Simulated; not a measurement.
# 4-layer 2H-WTe2 (2H stacking) in a perpendicular field

What dipole does a perpendicular field induce in the 4-layer 2H-WTe2 (2H stacking), and does the gap follow? A positive field points along +c.

Program: an electronic-structure code. Level of theory: plane-wave DFT, PBE-D3(BJ), built-in PAW (set soft_1); PAW set soft_1. Results are calculated unless marked as measured.

## Step 1: The structure

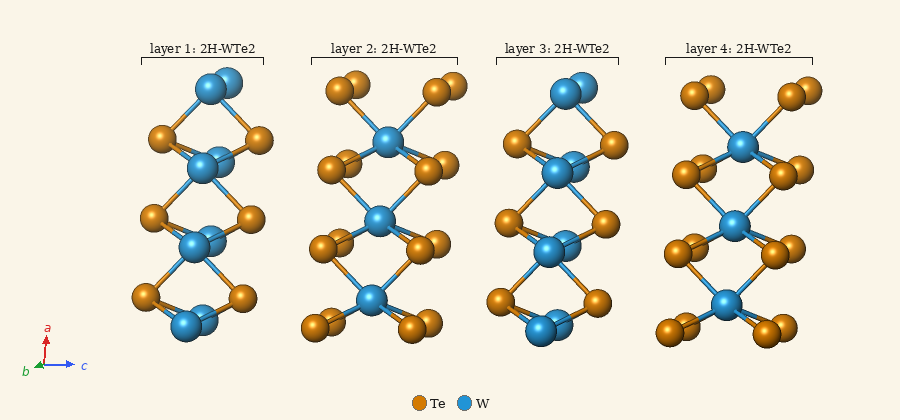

The starting structure, seen from the side, with the c axis across the page (tellurium orange, tungsten blue). 3×1×1 cells are drawn. Bonds to atoms that aren't drawn are left out. Some periodic images of atoms are drawn too.

The cell holds 12 atoms: 8 Te and 4 W. Its edges and angles: a = 3.550 Å, b = 3.550 Å, c = 82.635 Å, α = 90.0°, β = 90.0°, γ = 120.0°. Regions: layer 1: 2H-WTe2, 3 atoms (2 Te and 1 W); layer 2: 2H-WTe2, 3 atoms (2 Te and 1 W); layer 3: 2H-WTe2, 3 atoms (2 Te and 1 W); layer 4: 2H-WTe2, 3 atoms (2 Te and 1 W). Vacuum lies along c.

As a file:

```cif
data_structure
_symmetry_space_group_name_H-M 'P 1'
_symmetry_Int_Tables_number 1
_cell_length_a 3.5500
_cell_length_b 3.5500
_cell_length_c 82.6345
_cell_angle_alpha 90.000
_cell_angle_beta 90.000
_cell_angle_gamma 120.000
_cell_volume 901.88
loop_
_atom_site_label
_atom_site_type_symbol
_atom_site_fract_x
_atom_site_fract_y
_atom_site_fract_z
_atom_site_occupancy
Te1 Te 0.33333 0.66667 0.34368 1
W2 W 0.00000 0.00000 0.36779 1
Te3 Te 0.33333 0.66667 0.39189 1
Te4 Te 0.00000 0.00000 0.43182 1
W5 W 0.33333 0.66667 0.45593 1
Te6 Te 0.00000 0.00000 0.48003 1
Te7 Te 0.33333 0.66667 0.51997 1
W8 W 0.00000 0.00000 0.54407 1
Te9 Te 0.33333 0.66667 0.56818 1
Te10 Te 0.00000 0.00000 0.60811 1
W11 W 0.33333 0.66667 0.63221 1
Te12 Te 0.00000 0.00000 0.65632 1
```

## Step 2: Relaxing the slab

The starting cell is a guess, so the in-plane lattice and the atoms are relaxed first, with the slab cut off from its images along the normal.

Contents of input.yaml:

```yaml
crystal:
  lattice:
    - [3.55, 0.0, 0.0]
    - [-1.775, 3.0743901834, 0.0]
    - [0.0, 0.0, 82.6345273718]
  atoms:
    - { symbol: Te, position: [0.3333333333, 0.6666666667, 0.3436820044] }
    - { symbol: W, position: [0.0, 0.0, 0.367785923] }
    - { symbol: Te, position: [0.3333333333, 0.6666666667, 0.3918898416] }
    - { symbol: Te, position: [0.0, 0.0, 0.4318247224] }
    - { symbol: W, position: [0.3333333333, 0.6666666667, 0.455928641] }
    - { symbol: Te, position: [0.0, 0.0, 0.4800325596] }
    - { symbol: Te, position: [0.3333333333, 0.6666666667, 0.5199674404] }
    - { symbol: W, position: [0.0, 0.0, 0.544071359] }
    - { symbol: Te, position: [0.3333333333, 0.6666666667, 0.5681752776] }
    - { symbol: Te, position: [0.0, 0.0, 0.6081101584] }
    - { symbol: W, position: [0.3333333333, 0.6666666667, 0.632214077] }
    - { symbol: Te, position: [0.0, 0.0, 0.6563179956] }
  periodic: [true, true, false]
kpoints:
  mp_grid: { grid: [12, 12, 1] }
hamiltonian:
  xc: pbe
  dispersion: d3bj
  pseudopotentials: { kind: paw, paw: { folder: soft_1 } }
scf:
  occupations: { method: fermi_dirac, width: 0.05 }
  convergence: { dr2_threshold: 1.0e-09 }
relax:
  f_tol: 0.004
  max_steps: 90
  cell: {}
output:
  write_potential: true
  write_density: true
  volumetric_format: npy
```

The run is started by

```bash
$ dft run input.yaml --threads 4 --pin off --max-ram 12288MiB --backend cpu --events-out ev --progress --plain --runs-dir out
```

Numbers of over 12 decimals in the logs are rounded to 6 here.

The program printed:

```text
Warning: relax.cell: scf.convergence.dr2_threshold = 1e-9 eV is looser than the 9.34496941516e-11 eV advised for a relaxation that steers and ends on the stress (1e-10 eV for each atom of the cell: 12, times the square of relax.cell.stress_2d_tol = 0.05 N/m over 35.8 Å (the atoms' height at the walk's start and 5 Å past either face), 1.395e-2 GPa, over a crystal's default 0.05). What an SCF threshold leaves in a stress goes as its square root, and in the free energy as the threshold itself, and one threshold admits the most on a small cell: [figures from the program's tests cut] Set scf.convergence.dr2_threshold to 9.34496941516e-11 eV or tighter. [rest of the remark cut]
Engine: dft, x86_64-unknown-linux-gnu
Pseudopotentials: kind: paw
Pseudopotential: Te, paw, valence charge 16, recommended cutoff 420 eV (normal), soft_1/Te.paw
Pseudopotential: W, paw, valence charge 14, recommended cutoff 420 eV (normal), soft_1/W.paw
Functional definition: PBE
  parameter kappa = 0.804
  parameter beta = 0.066725
  exchange = pbe_x(kappa = kappa, mu = beta*pi^2/3)
  correlation = pbe_c(beta = beta)
Crystal: 12 atoms, lattice volume = 901.880 Å³
Basis set: ecut = 420 eV, 17443 PW (Γ), exchange–correlation on 48×48×1152 points (8 copies of the dense FFT grid, shifted against one another)
Bands: 111, of which v1, the nominal top of the filled ones, is band 92 counted from 1 (91 counted from 0)
Symmetry: 12 space group operations
Space group: P-3m1 (ITA 164), of the structure as read, at distance tolerance 9.7e-5 Å
k-points: 19 of 144
Non-local potential: Te, projectors of the file, l = 0: 2, l = 1: 2, l = 2: 2, l = 3: 1
Non-local potential: W, projectors of the file, l = 0: 3, l = 1: 2, l = 2: 2, l = 3: 1
PAW form: soft (Blöchl's): semilocal exchange-correlation on the pseudo side does not see the compensation charge
PAW one-centre angular grid: Te, 590 points (default); XC on 64 Gauss nodes
PAW one-centre angular grid: W, 590 points (default); XC on 64 Gauss nodes
Initial density: superposition of atomic densities (neutral atoms: chi_scale 0, normalization atom)
Initial wavefunctions: pseudopotential atomic-orbital guess
Functional: x = pbe(κ = 0.804, μ = 0.219515), c = pbe(β = 0.066725)
SCF iter   1: F=—  HF=-97390.301154 eV  |F-HF|=—  |Δ(HF+E_count)|=         —  Δρ=1.54e-2  dr2=7.60e0  ethr=3.10e-3  ⟨swp⟩=12.9  Hψ=12361  notcnv=0  defer=11
preconditioner: auto → Resta (q_TF=auto, 2.093 Å⁻¹)  ε∞=3.2  [insulator: Δε(μ)=0.723 eV  Ē_g=7.006 eV  σ=0.050 eV  W_gap=1.00  n_scr=120 (ndim 8)  ℏωp=10.5 eV  f_vac=0.639  D(μ)=0.00/eV (n_scr^D=0)  ε∞_Penn≈3.2  vacuum switching on, ρ_ref=3.6e-3 e/Å³]
SCF iter   2: F=—  HF=-97389.423380 eV  |F-HF|=—  |Δ(HF+E_count)|=   8.78e-1  Δρ=1.32e-2  dr2=3.30e0  ethr=3.10e-3  ⟨swp⟩=3.9  Hψ=3751  notcnv=0  defer=141
SCF iter   3: F=—  HF=-97389.123812 eV  |F-HF|=—  |Δ(HF+E_count)|=   3.00e-1  Δρ=6.14e-3  dr2=1.39e0  ethr=1.79e-3  ⟨swp⟩=3.8  Hψ=3436  notcnv=0  defer=141
SCF iter   4: F=—  HF=-97388.978498 eV  |F-HF|=—  |Δ(HF+E_count)|=   1.45e-1  Δρ=2.35e-3  dr2=1.13e-1  ethr=7.56e-4  ⟨swp⟩=2.5  Hψ=3232  notcnv=0  defer=126
SCF iter   5: F=—  HF=-97388.980085 eV  |F-HF|=—  |Δ(HF+E_count)|=   1.59e-3  Δρ=1.06e-3  dr2=1.82e-1  ethr=6.12e-5  ⟨swp⟩=3.6  Hψ=3571  notcnv=0  defer=126
SCF iter   6: F=—  HF=-97388.969957 eV  |F-HF|=—  |Δ(HF+E_count)|=   1.01e-2  Δρ=3.10e-4  dr2=3.62e-3  ethr=6.12e-5  ⟨swp⟩=3.1  Hψ=2836  notcnv=0  defer=126
SCF iter   7: F=—  HF=-97388.970537 eV  |F-HF|=—  |Δ(HF+E_count)|=   5.80e-4  Δρ=3.80e-4  dr2=1.16e-2  ethr=1.97e-6  ⟨swp⟩=3.6  Hψ=4358  notcnv=0  defer=129
SCF iter   8: F=—  HF=-97388.969814 eV  |F-HF|=—  |Δ(HF+E_count)|=   7.23e-4  Δρ=7.98e-5  dr2=3.25e-4  ethr=1.97e-6  ⟨swp⟩=3.0  Hψ=2942  notcnv=0  defer=127
SCF iter   9: F=—  HF=-97388.969813 eV  |F-HF|=—  |Δ(HF+E_count)|=   1.55e-6  Δρ=6.65e-5  dr2=3.83e-4  ethr=1.77e-7  ⟨swp⟩=3.7  Hψ=3338  notcnv=0  defer=127
SCF iter  10: F=—  HF=-97388.969797 eV  |F-HF|=—  |Δ(HF+E_count)|=   1.60e-5  Δρ=1.64e-5  dr2=6.92e-6  ethr=1.77e-7  ⟨swp⟩=2.9  Hψ=2848  notcnv=0  defer=127
SCF iter  11: F=—  HF=-97388.970173 eV  |F-HF|=—  |Δ(HF+E_count)|=   3.76e-4  Δρ=9.37e-6  dr2=3.48e-6  ethr=3.76e-9  ⟨swp⟩=4.0  Hψ=3686  notcnv=0  defer=126
SCF iter  12: F=—  HF=-97388.970173 eV  |F-HF|=—  |Δ(HF+E_count)|=   3.44e-8  Δρ=5.37e-6  dr2=1.17e-6  ethr=1.89e-9  ⟨swp⟩=2.9  Hψ=3259  notcnv=0  defer=126
SCF iter  13: F=—  HF=-97388.970173 eV  |F-HF|=—  |Δ(HF+E_count)|=   7.15e-8  Δρ=1.27e-6  dr2=4.48e-8  ethr=6.36e-10  ⟨swp⟩=2.9  Hψ=3020  notcnv=0  defer=126
SCF iter  14: F=—  HF=-97388.970173 eV  |F-HF|=—  |Δ(HF+E_count)|=   1.19e-9  Δρ=5.06e-7  dr2=1.03e-8  ethr=2.43e-11  ⟨swp⟩=3.1  Hψ=3784  notcnv=0  defer=126
SCF iter  15: F=—  HF=-97388.970173 eV  |F-HF|=—  |Δ(HF+E_count)|=   3.77e-9  Δρ=1.52e-7  dr2=4.11e-9  ethr=5.61e-12  ⟨swp⟩=2.8  Hψ=2901  notcnv=0  defer=126
SCF iter  16: F=-97388.970173 eV  HF=-97388.970173 eV  |F-HF|=2.08e-9  |Δ(HF+E_count)|=  4.37e-11  Δρ=9.66e-8  dr2=5.04e-10  ethr=1.00e-12  ⟨swp⟩=9.9  Hψ=15014  notcnv=0
SCF 1 converged in 16 iterations: F = -97388.970173 eV  dr2 = 5.04e-10
  greatest PAW one-centre occupation: 0.999 electrons in one spin orbital (limit 2), on the W atom at site 7 (counted from 0), in its partial waves of l = 0
relax step   1: F+E_penalty+E_count = -97388.97017295 eV  Δ(F+E_penalty+E_count) = +0.000e0 eV  max|allowed force component| = 2.106e0 eV/Å  Δτ_max = 0.0000 Å  P = -22.551 N/m  Ω = 901.880 Å³  fix = [c, alpha, beta]  reactions: c -0.000 N/m  (16 SCF iters, accepted)
Crystal: 12 atoms, lattice volume = 878.362 Å³
Basis set: ecut = 420 eV, 17083 PW (Γ), exchange–correlation on 48×48×1152 points (8 copies of the dense FFT grid, shifted against one another)
Initial density: handed on by an earlier stage of this run
Initial wavefunctions: those handed on with the density
iter 1 solved again at ethr=8.50e-4 eV; its pass at ethr=3.10e-3 eV (dr2=1.56e0 eV) is discarded
SCF iter   1: F=—  HF=-97390.791958 eV  |F-HF|=—  |Δ(HF+E_count)|=         —  Δρ=8.97e-3  dr2=1.57e0  ethr=8.50e-4  ⟨swp⟩=3.2  Hψ=13959  notcnv=0  defer=1
preconditioner: auto → Resta (q_TF=auto, 2.103 Å⁻¹)  ε∞=3.0  [insulator: Δε(μ)=1.005 eV  Ē_g=7.544 eV  σ=0.050 eV  W_gap=1.00  n_scr=108 (ndim 8)  ℏωp=10.6 eV  f_vac=0.646  D(μ)=0.00/eV (n_scr^D=0)  ε∞_Penn≈3.0  vacuum switching on, ρ_ref=4.1e-3 e/Å³]
SCF iter   2: F=—  HF=-97390.708824 eV  |F-HF|=—  |Δ(HF+E_count)|=   8.31e-2  Δρ=5.89e-3  dr2=1.07e0  ethr=8.50e-4  ⟨swp⟩=5.3  Hψ=3850  notcnv=0  defer=2
[...]
relax step   9: F+E_penalty+E_count = -97390.73338662 eV  Δ(F+E_penalty+E_count) = -1.752e-5 eV  max|allowed force component| = 5.275e-4 eV/Å  Δτ_max = 0.0088 Å  P = -0.003 N/m  Ω = 877.981 Å³  energy of the carried Pulay correction = +1.876e-3 eV  fix = [c, alpha, beta]  reactions: c -0.000 N/m  (9 SCF iters, accepted)
Initial wavefunctions: pseudopotential atomic-orbital guess (no wavefunctions were taken with the density)
iter 1 solved again at ethr=4.46e-7 eV; its pass at ethr=3.10e-3 eV (dr2=8.20e-4 eV) is discarded
SCF iter   1: F=—  HF=-97390.730947 eV  |F-HF|=—  |Δ(HF+E_count)|=         —  Δρ=2.26e-5  dr2=9.78e-7  ethr=4.46e-7  ⟨swp⟩=6.4  Hψ=22907  notcnv=0
eigensolver tolerance schedule: the retry pair's looser diagonalisation over-reported the residual by 837.12 of it (diagonalisation noise at 0.14 of the residual, at the tolerance the schedule requests for it); recorded, not acted on — ethr = c·dr2/N_el stays at c = 1.0e-1
preconditioner: auto → Resta (q_TF=auto, 2.103 Å⁻¹)  ε∞=3.0  [insulator: Δε(μ)=0.885 eV  Ē_g=7.590 eV  σ=0.050 eV  W_gap=1.00  n_scr=108 (ndim 8)  ℏωp=10.6 eV  f_vac=0.660  D(μ)=0.00/eV (n_scr^D=0)  ε∞_Penn≈3.0  vacuum switching on, ρ_ref=4.2e-3 e/Å³]
SCF iter   2: F=—  HF=-97390.731336 eV  |F-HF|=—  |Δ(HF+E_count)|=   3.90e-4  Δρ=1.11e-5  dr2=1.89e-7  ethr=5.32e-10  ⟨swp⟩=5.0  Hψ=6376  notcnv=0
SCF iter   3: F=—  HF=-97390.731336 eV  |F-HF|=—  |Δ(HF+E_count)|=   2.27e-7  Δρ=3.12e-6  dr2=1.80e-7  ethr=1.03e-10  ⟨swp⟩=4.0  Hψ=5107  notcnv=0
SCF iter   4: F=—  HF=-97390.731336 eV  |F-HF|=—  |Δ(HF+E_count)|=   8.15e-9  Δρ=1.64e-6  dr2=1.17e-8  ethr=9.76e-11  ⟨swp⟩=2.6  Hψ=2745  notcnv=0
SCF iter   5: F=—  HF=-97390.731336 eV  |F-HF|=—  |Δ(HF+E_count)|=   3.20e-9  Δρ=4.71e-7  dr2=3.08e-9  ethr=6.36e-12  ⟨swp⟩=3.7  Hψ=3980  notcnv=0
SCF iter   6: F=—  HF=-97390.731336 eV  |F-HF|=—  |Δ(HF+E_count)|=  2.04e-10  Δρ=2.23e-7  dr2=2.49e-9  ethr=1.00e-12  ⟨swp⟩=19.9  Hψ=18345  notcnv=0
SCF iter   7: F=-97390.731336 eV  HF=-97390.731336 eV  |F-HF|=1.23e-8  |Δ(HF+E_count)|=   2.12e-9  Δρ=1.10e-7  dr2=4.41e-10  ethr=1.00e-12  ⟨swp⟩=8.4  Hψ=11964  notcnv=0
SCF 10 converged in 7 iterations: F = -97390.731336 eV  dr2 = 4.41e-10
relax step  10: F+E_penalty+E_count = -97390.73133642 eV  Δ(F+E_penalty+E_count) = +2.050e-3 eV  max|allowed force component| = 6.976e-4 eV/Å  Δτ_max = 0.0000 Å  P = +0.003 N/m  Ω = 877.981 Å³  fix = [c, alpha, beta]  reactions: c +0.000 N/m  stress off target by 2.78e-3 N/m on what of the cell is left free  SCF on the basis re-selected at this cell (its energy is not comparable with the rows above)  (7 SCF iters)
basis re-selected at this cell: Δ(F+E_penalty+E_count) = +2.050e-3 eV, ΔP = +0.006 N/m vs the last step (what re-selecting the basis moved, of the pressure what is left beyond the Pulay correction that the steps carried, after the strain that the cell walked since its last selection, with what the two solves' SCF thresholds leave and, on support functions, any second-order correction that the steps lacked; it is no m [...]
WARN: The output density's exchange-correlation potential varies sharply where the density is thin. Do not read a vacuum level from v_tot or v_xc, or from such a field of the output density. On a cell that repeats whose density bears no net charge and no dipole along the vacuum's axis use v_es (v_loc + v_h of the components); under efield.dipole_correction with no amplitude use v_es + v_field, which holds any externa [...]
dispersion: the relaxed geometry stands within reach of a switch of an atom's C6, across which e_disp changes (each atom's share, over what another start of this relaxation can change, counted as every distance, over a cell that relax.cell.fix or crystal.periodic holds in part: site 1 (W), some 0.14 eV, crossed with farther neighbours; site 4 (W), some 0.16 eV, crossed with farther neighbours; site 7 (W), some 0.16 eV, crossed with farther neighbours; site 10 (W), some 0.14 eV, crossed with farther neighbours; some 0.61 eV in sum): a start on the other side of the switch can end at another minimum, lower or higher, and the walk did not compare the two: [rest of the remark cut]
SCF converged after 7 iterations
Free energy (F): -97390.731336 eV
Harris-Foulkes:  -97390.731336 eV  (|F-HF|=1.23e-8)
Internal energy: -97390.731317 eV  (E = F + TS)
E sigma→0 (E₀):  -97390.731327 eV
Entropy (-TS):   -0.000019 eV (-0.002 meV/atom)
Fermi energy:    -4.119110 eV
--- Per-component energies (eV) ---
  E_band       = -5624.467169
  E_kinetic    = 3074.888894
  E_local      = -3362075.652671  (includes V_loc(G=0)·N_el)
  E_nonlocal   = 432.971055
  E_hartree    = 1679257.317633
  E_xc         = -2051.175552
  E_vxc        = -1742.639450  (∫ρ·V_xc dr)
  E_paw        = -71688.482331  (= ΣΔE_a)
  E_vpaw       = -3828.652768  (= ΣTr[D̂ρ^β])
  E_aug_tail   = 0.001290  (compensation charges beyond the density's cutoff)
  E_ewald      = 1655665.478115
  E_disp       = -6.077751  (pairwise vdW)
  E_smearing   = -0.000019  (= −TS)
  E_closure    = -0.000000  (closes the sum)
  Σ components = -97390.731336   (vs F -97390.731336, Δ=0.00e0)
--- Forces (eV/Å), atoms counted from 1 ---
  atom   1  Te     0.00000000    -0.00000000    -0.00027910
  atom   2  W      0.00000000     0.00000000    -0.00018766
  atom   3  Te     0.00000000    -0.00000000    -0.00016739
  atom   4  Te    -0.00000000     0.00000000    -0.00002448
  atom   5  W      0.00000000    -0.00000000     0.00015207
  atom   6  Te    -0.00000000     0.00000000     0.00069758
  atom   7  Te    -0.00000000    -0.00000000    -0.00069758
  atom   8  W      0.00000000     0.00000000    -0.00015207
  atom   9  Te     0.00000000    -0.00000000     0.00002448
  atom  10  Te     0.00000000     0.00000000     0.00016739
  atom  11  W      0.00000000    -0.00000000     0.00018766
  atom  12  Te     0.00000000     0.00000000     0.00027910
  max |Σ_I F_I| component: 5.20e-18 eV/Å
--- 2D stress c σ (N/m, compression-positive) ---
        0.002778       0.000000      -0.000000
       -0.000000       0.002778      -0.000000
       -0.000000      -0.000000       0.000000
  P = ½ c Tr σ = 0.0028 N/m
--- Band table (eV; the first three rows and the last of 19) ---
  k-point 0: bands = [... 88 lower, -5.4600, -4.7550, -4.6070, -4.5383, -1.5642, -1.5642, -1.5377, -1.5377, ... 15 higher]
  k-point 1: bands = [... 88 lower, -5.4260, -4.7085, -4.6663, -4.6476, -1.8779, -1.8653, -1.8396, -1.7945, ... 15 higher]
  k-point 2: bands = [... 88 lower, -5.4739, -5.0385, -5.0218, -4.9943, -2.6653, -2.5895, -2.4614, -2.3600, ... 15 higher]
  k-point 18: bands = [... 88 lower, -4.8394, -4.7523, -4.6321, -4.5309, -3.4338, -3.4338, -3.4222, -3.4222, ... 15 higher]
  the weakly bound empty levels are not read free of the cell's end (no_gap_told)
--- Relaxed structure (9 steps of the walk, 8 accepted, 1 SCFs on fresh bases) ---
  F+E_penalty+E_count = -97390.73133642 eV   max|allowed force component| = 6.976e-4 eV/Å   (the final SCF, on the basis selected at the relaxed cell)
  cell:  # Å, volume = 877.9806 Å³
    - [3.502647, 0, 0]
    - [-1.751323, 3.033381, 0]
    - [0, 0, 82.6345273718]
  atoms:
    - { symbol: Te, position: [0.333333, 0.666667, 0.353232] }
    - { symbol: W, position: [9.25185853962011e-18, -5.0885221963063375e-17, 0.375318] }
    - { symbol: Te, position: [0.333333, 0.666667, 0.397423] }
    - { symbol: Te, position: [9.251858539619974e-18, -5.088522196306341e-17, 0.436360] }
    - { symbol: W, position: [0.333333, 0.666667, 0.458439] }
    - { symbol: Te, position: [9.251858539619998e-18, -5.088522196306341e-17, 0.480519] }
    - { symbol: Te, position: [0.333333, 0.666667, 0.519481] }
    - { symbol: W, position: [9.251858539619995e-18, -5.088522196306338e-17, 0.541561] }
    - { symbol: Te, position: [0.333333, 0.666667, 0.563640] }
    - { symbol: Te, position: [9.251858539620045e-18, -5.088522196306343e-17, 0.602577] }
    - { symbol: W, position: [0.333333, 0.666667, 0.624682] }
    - { symbol: Te, position: [9.251858539620039e-18, -5.088522196306343e-17, 0.646768] }
```

It took 4.9 min on 4 threads of Intel Xeon Platinum 8375C at 2.90GHz (Ice Lake), shared host; peak memory 3 GiB.

Relaxation path:

```csv
step,energy less that of the first step (eV),largest force component (eV/Å),volume (Å³)
1,0.0000,2.1064,901.88
2,-1.5967,0.4396,878.36
3,-1.6845,0.1439,869.88
4,-1.7342,0.0430,873.88
5,-1.7602,0.0232,876.19
6,-1.7630,0.0158,878.06
7,-1.7624,0.0246,877.94
8,-1.7632,0.0020,877.88
9,-1.7632,0.0005,877.98
10*,-1.7612,0.0007,877.98
```

Relaxation steps marked * repeat the geometry before them on a plane-wave basis chosen anew for their cell, so energy and pressure can jump there. Relaxation step 7 was tried and not accepted.

The run keeps the 12 symmetry operations that it works with, so distortions that break them were not tested.

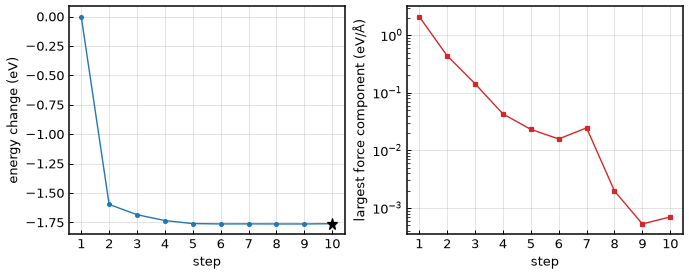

Energy and largest force along the relaxation. Stars mark steps on a basis chosen anew.

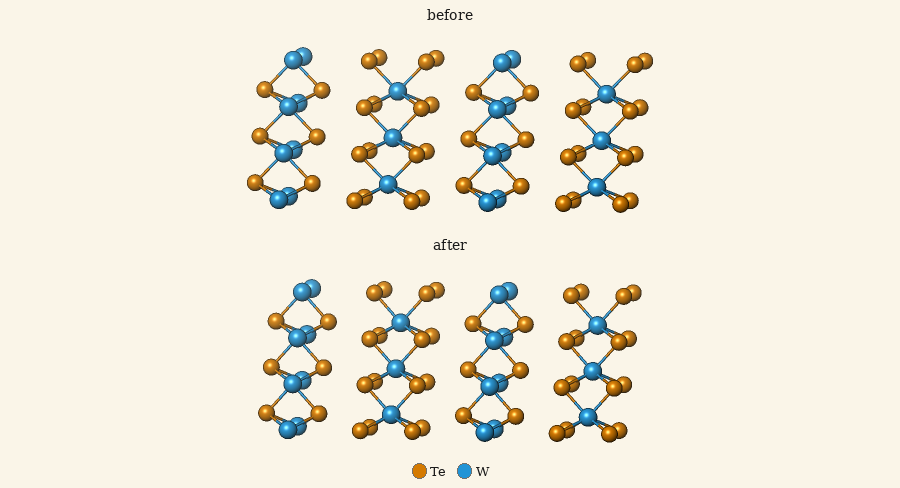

Before and after, at one scale. Bonds to atoms that aren't drawn are left out.

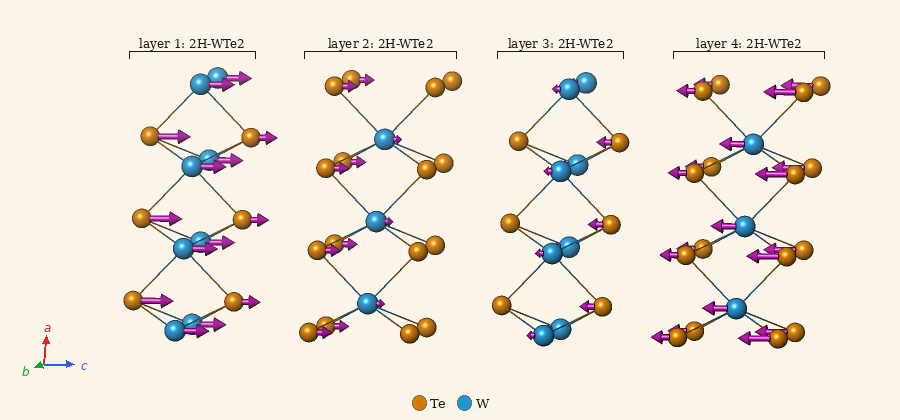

Displacements in the relaxation, exaggerated, measured against the changing cell; the longest in the cell stands for 0.79 Å. Bonds to atoms that aren't drawn are left out. 3×1×1 cells are drawn. Some periodic images of atoms are drawn too.

```csv
cell as run,before,after,change
a (Å),3.550,3.503,-1.3 %
b (Å),3.550,3.503,-1.3 %
```

The atoms that moved most (Å, along periodic axes as changes of fractional coordinates times the final cell, across vacuum about the mean position):

```csv
atom,dx,dy,dz,length
Te12,0.000,0.000,-0.789,0.789
Te1,0.000,0.000,0.789,0.789
W2,0.000,0.000,0.622,0.622
W11,0.000,0.000,-0.622,0.622
Te3,0.000,0.000,0.457,0.457
Te10,0.000,0.000,-0.457,0.457
Te4,0.000,0.000,0.375,0.375
Te9,0.000,0.000,-0.375,0.375
```

The lattice constant a goes from 3.550 to 3.503 Å.

(Part 1 of 3 ends here.)

[Logs are printed without paths, hosts, clocks, repeated set-up lines and the standing remarks that a program may print on its own settings, such as how far it seeks lower states.]

[Hosts, paths, dates, database ids (printed as entryN), source tags and the programs' standing remarks are cut or masked in the printed files.]

[Maps of the electrostatic potential energy from the program leave out the sawtooth potential of an applied field or a dipole correction, so their vacuum need not be flat; planar profiles and work functions include it.]
